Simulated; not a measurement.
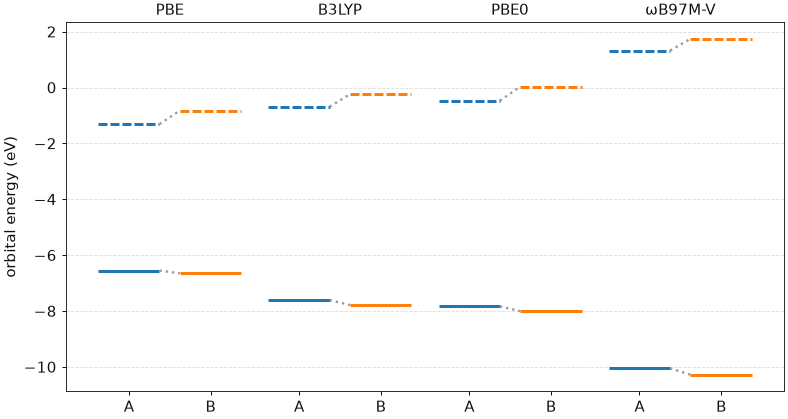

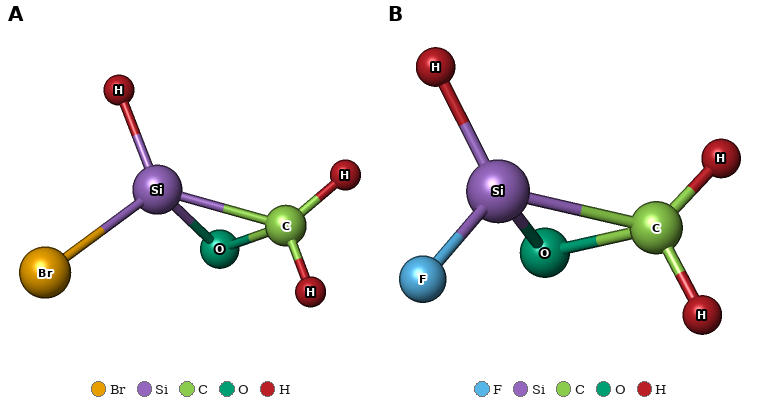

One change: A, CH₃BrOSi (SMILES Br[Si@H]1CO1), becomes B, CH₃FOSi (SMILES F[Si@H]1CO1). Br on Si is replaced by F. HOMO (solid) and LUMO (dashed) computed in def2-TZVPP at PBE0-D4/def2-TZVP geometries, both minima by their frequencies, gas phase. Empty levels above zero depend strongly on the basis.

### What does the change do to HOMO and LUMO?

PBE: the HOMO falls by 0.10 eV, the LUMO rises by 0.49 eV, and the separation goes from 5.24 to 5.83 eV. B3LYP: the HOMO falls by 0.18 eV, the LUMO rises by 0.45 eV, and the separation goes from 6.92 to 7.55 eV. PBE0: the HOMO falls by 0.17 eV, the LUMO rises by 0.51 eV, and the separation goes from 7.36 to 8.04 eV. ωB97M-V: the HOMO falls by 0.23 eV, the LUMO rises by 0.42 eV, and the separation goes from 11.37 to 12.02 eV.

### Do the functionals agree on the effect?

They agree on the direction for both levels; the HOMO shift lies between −0.23 and −0.10 eV and the LUMO shift between 0.42 and 0.51 eV, while the separations themselves differ by up to 6.2 eV between functionals.
